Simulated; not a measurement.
# NiSbO3: two electronic states of one cell

Aim: solve NiSbO3 (a known structure type filled with other elements, at an estimated volume) from each of its saved states, at one geometry and mesh, and see which is lowest and how they differ.

Program: an electronic-structure code. Level of theory: DFT, PBE, plane waves, PAW. These are calculated values, not measurements.

## Step 1: Geometry

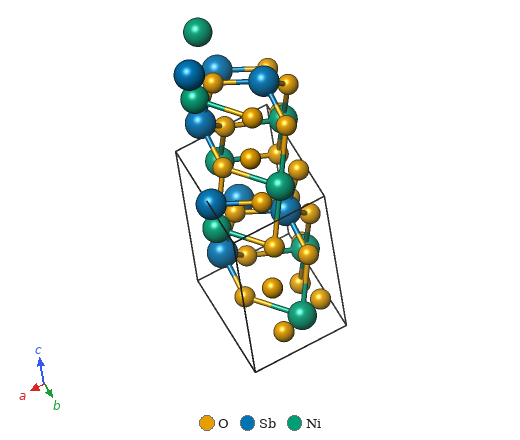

Viewed slightly off an axis; oxygen amber, antimony blue, nickel teal. 1×1×2 cells are drawn.

It takes space group Pmma (No. 51, orthorhombic). The conventional cell has a = 8.794 Å, b = 3.031 Å, c = 4.966 Å, α = 90.00°, β = 90.00°, γ = 90.00°. Around O (site symmetry m) lie 1 Sb at 1.91 Å and 2 Ni at 2.31 Å. Around O (site symmetry mm2) lie 2 Sb at 1.87 Å and 2 Ni at 2.41 Å. Sb (site symmetry mm2) is surrounded by 4 O at 1.87 to 1.91 Å. Ni (site symmetry 2/m) has 6 O at 2.31 to 2.41 Å as nearest neighbours.

In its conventional cell, by symmetry (the run takes the cell typed in the input):

```cif
data_structure
_symmetry_space_group_name_H-M 'Pmma'
_symmetry_Int_Tables_number 51
_cell_length_a 8.7942
_cell_length_b 3.0314
_cell_length_c 4.9661
_cell_angle_alpha 90.000
_cell_angle_beta 90.000
_cell_angle_gamma 90.000
_cell_volume 132.39
loop_
_atom_site_label
_atom_site_type_symbol
_atom_site_symmetry_multiplicity
_atom_site_Wyckoff_symbol
_atom_site_fract_x
_atom_site_fract_y
_atom_site_fract_z
_atom_site_occupancy
O1 O 4 j 0.90300 0.50000 0.80700 1
O2 O 2 e 0.75000 0.00000 0.30200 1
Sb1 Sb 2 f 0.75000 0.50000 0.08000 1
Ni1 Ni 2 c 0.00000 0.00000 0.50000 1
```

The states: A, Ni13 up, Ni14 down, Ni15 up, Ni16 down (collinear spin); B, Ni13 up, Ni14 up, Ni15 up, Ni16 up (collinear spin). Each run reads its own saved solution as saved_state.

## Step 2: State A: the run

input.yaml

```yaml
crystal:
  lattice:
    - [4.96611713, 8.79416528, 0.0]
    - [0.0, 8.79416528, 3.03140045]
    - [4.96611713, 0.0, 3.03140045]
  atoms:
    - { symbol: O, position: [0.23, 0.923, 0.577] }
    - { symbol: O, position: [0.73, 0.423, 0.077] }
    - { symbol: O, position: [0.173, 0.48, 0.02] }
    - { symbol: O, position: [0.673, 0.98, 0.52] }
    - { symbol: O, position: [0.151, 0.849, 0.151] }
    - { symbol: O, position: [0.651, 0.349, 0.651] }
    - { symbol: O, position: [0.099, 0.401, 0.599] }
    - { symbol: O, position: [0.599, 0.901, 0.099] }
    - { symbol: Sb, position: [0.29, 0.71, 0.79] }
    - { symbol: Sb, position: [0.79, 0.21, 0.29] }
    - { symbol: Sb, position: [0.46, 0.04, 0.46] }
    - { symbol: Sb, position: [0.96, 0.54, 0.96] }
    - { symbol: Ni, position: [0.375, 0.875, 0.125], spin: 2.0 }
    - { symbol: Ni, position: [0.875, 0.375, 0.625], spin: -2.0 }
    - { symbol: Ni, position: [0.125, 0.625, 0.375], spin: 2.0 }
    - { symbol: Ni, position: [0.625, 0.125, 0.875], spin: -2.0 }
    - { symbol: O, position: [0.077, 0.77, 0.73] }
    - { symbol: O, position: [0.577, 0.27, 0.23] }
    - { symbol: O, position: [0.02, 0.327, 0.173] }
    - { symbol: O, position: [0.52, 0.827, 0.673] }
kpoints:
  mp_grid: { grid: [4, 4, 4], shift: [0.5, 0.5, 0.0] }
magnetization:
  spin_polarized: true
scf:
  occupations: { method: cold, width: 0.025 }
  lower_state_search: "off"
  max_iter: 200
hamiltonian:
  pseudopotentials: { kind: paw }
  xc: pbe
basis:
  ecutwfc: 420
  fft_grid_basis: typed
output:
  forces: true
  stress: true
  eigenvalues: true
  bader: true
  populations: true
  elf: true
  write_potential: true
  volumetric_format: npy
  dos:
    e_range: [-12, 8]
    de: 0.05
    projected: { site_lists: { Ni: [Ni], O: [O], Sb: [Sb] } }
checkpoint:
  read: saved_state
```

Output (excerpt; [...] marks lines left out):

```text
Warning: checkpoint.read: basis.xc_grid differs: saved 1, current 2 (points along each axis for each point of the dense box; where the key is left out runs that use forces, runs that use the stress, dielectric runs by a finite field, finite-displacement phonons, runs of [...]
Warning: RAYON_NUM_THREADS=4 ignored (pool sized by the plan → 4); use --threads N
[...]
Pseudopotentials: kind: paw
Pseudopotential: O, paw, valence charge 6, recommended cutoff 420 eV (normal), O.paw
Pseudopotential: Sb, paw, valence charge 15, recommended cutoff 420 eV (normal), Sb.paw
Pseudopotential: Ni, paw, valence charge 18, recommended cutoff 420 eV (normal), Ni.paw
Functional definition: PBE
[...]
Crystal: 20 atoms, lattice volume = 264.780 Å³
Basis set: ecut = 420 eV, 5207 PW (Γ), exchange–correlation on 144×128×80 points (8 copies of the dense FFT grid, shifted against one another)
Bands: 128, of which v1, the nominal top of the filled ones, is band 102 counted from 1 (101 counted from 0)
Symmetry: 4 space group operations
Space group: Fmm2 (ITA 42), of the structure as read, at distance tolerance 6.4e-5 Å
Magnetic group: BNS 42.223 (UNI 321), of the structure as read, at distance tolerance 6.4e-5 Å
k-points: 15 of 64 (time reversal used)
[...]
Starting moments: Σ|m| = 8 μB on 4 of 20 sites; this step starts from the density that it was given
[...]
  site symbol       q [e]    m [muB]
     0      O      6.8799     0.0000
     1      O      6.8799     0.0000
     2      O      6.8829    -0.0000
     3      O      6.8829    -0.0000
     4      O      6.8152     0.0403
     5      O      6.8152    -0.0403
     6      O      6.8177    -0.0000
     7      O      6.8177    -0.0000
     8     Sb     13.0132    -0.0000
     9     Sb     13.0132    -0.0000
    10     Sb     13.0141    -0.0000
    11     Sb     13.0141    -0.0000
    12     Ni     17.0939     1.2839
    13     Ni     17.0939    -1.2839
    14     Ni     17.0939     1.2839
    15     Ni     17.0939    -1.2839
    16      O      6.8799     0.0000
    17      O      6.8799     0.0000
    18      O      6.8829    -0.0000
    19      O      6.8829    -0.0000
  spilling = 0.006142 (of n_electrons = 204.000000)
--- Bader charges: 20 sites ---
  site symbol  charge [e]  shift [e]    m [muB]
     0      O     -1.1368     0.0036     0.0000
     1      O     -1.1368     0.0036     0.0000
     2      O     -1.1401     0.0036     0.0000
     3      O     -1.1401     0.0036     0.0000
     4      O     -1.1997     0.0085     0.0344
     5      O     -1.1997     0.0085    -0.0344
     6      O     -1.2007     0.0085     0.0000
     7      O     -1.2007     0.0085     0.0000
     8     Sb      2.5184     0.0176     0.0000
     9     Sb      2.5184     0.0176     0.0000
    10     Sb      2.5178     0.0176     0.0000
    11     Sb      2.5178     0.0176     0.0000
    12     Ni      0.9591     0.0019     1.3027
    13     Ni      0.9591     0.0019    -1.3027
    14     Ni      0.9591     0.0019     1.3027
    15     Ni      0.9591     0.0019    -1.3027
    16      O     -1.1368     0.0036     0.0000
    17      O     -1.1369     0.0036     0.0000
    18      O     -1.1401     0.0036     0.0000
    19      O     -1.1401     0.0036     0.0000
  estimated error of the sums over rays = 2.8e-4 e
```

It took 2.4 min on 4 threads of an Arm CPU, shared host; peak memory 1.5 GiB.

## Step 3: What state A looks like

States per cell by energy window, from dos.tsv and pdos.tsv (tetrahedra; eV from the Fermi level):

```
from    to  total     up   down   Ni d    O p  Sb p
-8.0  -7.0  11.63   5.81   5.81   0.16   8.46  2.00
-7.0  -6.0   5.72   2.87   2.87   0.20   4.52  0.50
-6.0  -5.0   7.86   3.93   3.93   0.43   6.37  0.38
-5.0  -4.0   9.53   4.76   4.76   1.01   7.38  0.50
-4.0  -3.0  14.05   7.02   7.02   2.10  10.98  0.38
-3.0  -2.0  13.83   6.90   6.90   6.67   6.41  0.20
-2.0  -1.0  24.00  12.00  12.00  16.27   6.83  0.23
-1.0   0.0  13.21   6.60   6.60   7.44   4.64  0.19
 0.0   1.0   7.92   3.95   3.95   4.89   1.65  0.25
 1.0   2.0   3.21   1.60   1.60   0.29   1.22  0.34
 2.0   3.0   4.41   2.21   2.21   0.12   1.01  1.21
 3.0   4.0   5.86   2.93   2.93   0.08   1.28  2.28
 4.0   5.0   7.84   3.92   3.92   0.07   1.87  4.27
```

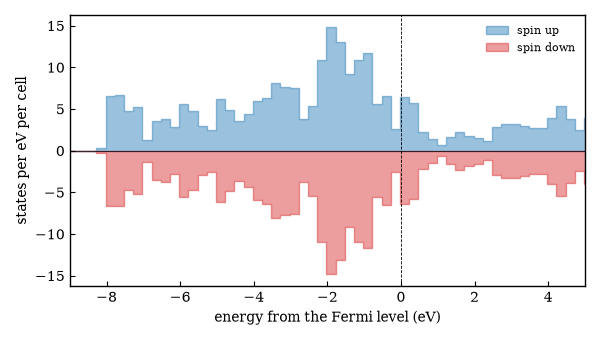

Density of states by spin, in bins of 0.25 eV.

Gathered by element (positive charge: electrons given up): Löwdin charges also hold the electrons that the projection spills.

```csv
element,atoms,Bader charge (e),Bader volume (Å³),Löwdin charge (e),"Bader moment, size (μB)"
O,12,-1.20 to -1.14,12.4 to 14.2,-0.88 to -0.82,0.00 to 0.03
Sb,4,+2.52,12.8,+1.99,0.00
Ni,4,+0.96,12.6,+0.91,1.30
```

Löwdin charges rest on a small set of atomic orbitals that misses 0.6 % of the electrons, so they need not add up to the cell's charge and can differ from Bader's even in sign.

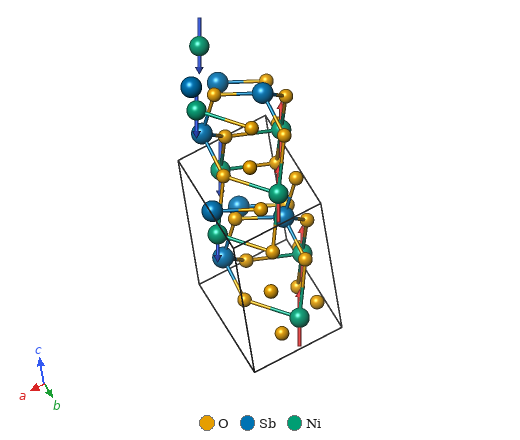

Site moments over 0.3 μB, as arrows (short ones can be hidden in their spheres; values hang on how the density is shared out, so they can differ from the log's spheres): up red, down blue; without spin-orbit coupling their axis is free, so they are drawn up the page.

## Step 4: Run from state B

input.yaml, as its differences from that of step 2:

```diff
@@ -18,6 +18,6 @@
     - { symbol: Sb, position: [0.96, 0.54, 0.96] }
-    - { symbol: Ni, position: [0.375, 0.875, 0.125], spin: 2.0 }
-    - { symbol: Ni, position: [0.875, 0.375, 0.625], spin: -2.0 }
-    - { symbol: Ni, position: [0.125, 0.625, 0.375], spin: 2.0 }
-    - { symbol: Ni, position: [0.625, 0.125, 0.875], spin: -2.0 }
+    - { symbol: Ni, position: [0.375, 0.875, 0.125] }
+    - { symbol: Ni, position: [0.875, 0.375, 0.625] }
+    - { symbol: Ni, position: [0.125, 0.625, 0.375] }
+    - { symbol: Ni, position: [0.625, 0.125, 0.875] }
     - { symbol: O, position: [0.077, 0.77, 0.73] }
```

Output (excerpt; [...] marks lines left out):

```text
Warning: checkpoint.read: basis.xc_grid differs: saved 1, current 2 (points along each axis for each point of the dense box; where the key is left out runs that use forces, runs that use the stress, dielectric runs by a finite field, finite-displacement phonons, runs of [...]
Warning: RAYON_NUM_THREADS=4 ignored (pool sized by the plan → 4); use --threads N
band count auto-derived: 126 (N_el = 204.0; filled up to band 102; 123 by the electrons, moments and atoms)
[...]
[... 5 set-up lines as earlier in the session ...]
[...]
Crystal: 20 atoms, lattice volume = 264.780 Å³
Basis set: ecut = 420 eV, 5207 PW (Γ), exchange–correlation on 144×128×80 points (8 copies of the dense FFT grid, shifted against one another)
[...]
    16      O      6.8808     0.0733
    17      O      6.8808     0.0733
    18      O      6.8808     0.0733
    19      O      6.8808     0.0733
  spilling = 0.006141 (of n_electrons = 204.000000)
--- Bader charges: 20 sites ---
  site symbol  charge [e]  shift [e]    m [muB]
     0      O     -1.1381     0.0037     0.0604
     1      O     -1.1381     0.0037     0.0604
     2      O     -1.1381     0.0036     0.0604
     3      O     -1.1381     0.0036     0.0604
     4      O     -1.1992     0.0085     0.0064
     5      O     -1.1992     0.0085     0.0064
     6      O     -1.1992     0.0085     0.0064
     7      O     -1.1992     0.0085     0.0064
     8     Sb      2.5227     0.0177    -0.0245
     9     Sb      2.5227     0.0177    -0.0245
    10     Sb      2.5227     0.0177    -0.0245
    11     Sb      2.5227     0.0177    -0.0245
    12     Ni      0.9526     0.0019     1.2827
    13     Ni      0.9526     0.0019     1.2827
    14     Ni      0.9526     0.0018     1.2827
    15     Ni      0.9526     0.0018     1.2827
    16      O     -1.1381     0.0036     0.0604
    17      O     -1.1381     0.0036     0.0604
    18      O     -1.1381     0.0037     0.0604
    19      O     -1.1381     0.0037     0.0604
  estimated error of the sums over rays = 2.7e-4 e
```

It took 95 s on 4 threads of an Arm CPU, shared host; peak memory 1.5 GiB.

## Step 5: What state B looks like

States per cell by energy window, from dos.tsv and pdos.tsv (tetrahedra; eV from the Fermi level):

```
from    to  total     up   down   Ni d    O p  Sb p
-8.0  -7.0  11.43   5.84   5.59   0.15   8.31  1.97
-7.0  -6.0   5.96   3.15   2.82   0.21   4.71  0.53
-6.0  -5.0   7.70   3.87   3.82   0.40   6.26  0.36
-5.0  -4.0   9.34   4.88   4.45   0.93   7.25  0.51
-4.0  -3.0  14.35   8.02   6.31   2.18  11.19  0.37
-3.0  -2.0  12.75   7.39   5.36   5.35   6.63  0.22
-2.0  -1.0  23.73  16.20   7.54  16.54   6.35  0.21
-1.0   0.0  14.45   3.34  11.10   8.42   4.89  0.20
 0.0   1.0   7.93   1.25   6.67   4.97   1.62  0.25
 1.0   2.0   3.34   1.64   1.70   0.31   1.28  0.34
 2.0   3.0   4.28   2.23   2.06   0.13   0.99  1.18
 3.0   4.0   5.92   2.82   3.10   0.08   1.29  2.28
 4.0   5.0   7.85   3.95   3.91   0.07   1.87  4.28
```

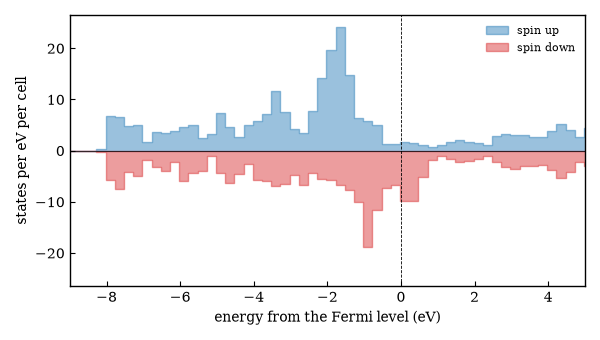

Density of states by spin, in bins of 0.25 eV.

By element, from the tables in the log (a charge is positive for electrons lost): Löwdin charges also hold the electrons that the projection spills.

| element | atoms | Bader charge (e) | Bader volume (Å³) | Löwdin charge (e) | Bader moment, size (μB) |
| --- | --- | --- | --- | --- | --- |
| O | 12 | -1.20 to -1.14 | 12.4 to 14.2 | -0.88 to -0.81 | 0.01 to 0.06 |
| Sb | 4 | +2.52 | 12.8 | +1.99 | 0.02 |
| Ni | 4 | +0.95 | 12.6 | +0.90 | 1.28 |

The Löwdin projection spills 0.6 % of the electrons and depends on the orbitals chosen; where it disagrees with Bader's partition, neither is an observable.

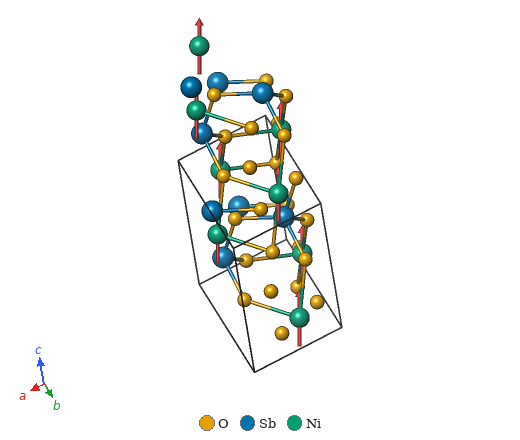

Site moments over 0.3 μB, as arrows (short ones can be hidden in their spheres; values hang on how the density is shared out, so they can differ from the log's spheres): up red, down blue; without spin-orbit coupling their axis is free, so they are drawn up the page.

## Step 6: Comparison

```csv
state,free energy (meV/atom),largest site moment (μB),size of the net moment (μB/cell),gap (eV),pressure (GPa),largest force (eV/Å),SCF cycles
A,1.5,1.28,0.00,metal,8.4,5.52,15
B,0.0,1.27,5.54,metal,8.2,5.56,11
```

What this shows: State B wins by 1.5 meV per atom over A. The atoms are far from rest (forces to 5.6 eV/Å), so order and character hold for this geometry alone. Every run converged, so convergence alone does not show that a state is the lowest.

Keep in mind: a 3d oxide or halide that comes out metallic without a U or exact exchange, which may be an insulator in nature; the k mesh is coarse for a cell without a gap.
